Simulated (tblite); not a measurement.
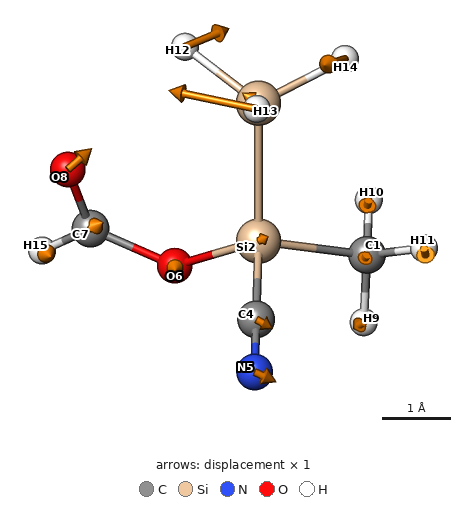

This is a relaxation of C₃H₇NO₂Si₂. The starting structure is drawn; orange arrows show the displacements, at their true length. The two geometries are superimposed by the best rigid fit.

Style: ball-and-stick. Shown at a tilt.

These are results of GFN2-xTB geometry optimisation, gas phase in tblite, not measurements. 

Atoms of which element are displaced furthest, and by how much?

Answer. Hydrogen: up to 1.41 Å, against 0.50 Å for oxygen.

What happened in the run?

Answer. After 154 geometry steps the energy has fallen by 0.903 eV. An H atom moves most after the best rigid fit: 1.41 Å. By element the largest moves are H 1.41 Å, O 0.50 Å, N 0.37 Å, C 0.34 Å, Si 0.30 Å. Near-neighbour distances that change, for instance: O–Si 3.214 → 2.723 Å, Si–Si 2.208 → 2.319 Å, C–Si 1.800 → 1.878 Å, C–O 1.367 → 1.295 Å. Among the angles between lasting bonds that change: C–Si–Si 106.8° → 123.4°, C–Si–O 110.0° → 98.7°, O–C–H 120.9° → 111.7°. Among other motions, groups turn about Si–Si by about 55°, O–Si by about 20°. Cost: 2.1 s on 1 thread of Arm Neoverse N1, on a shared host.
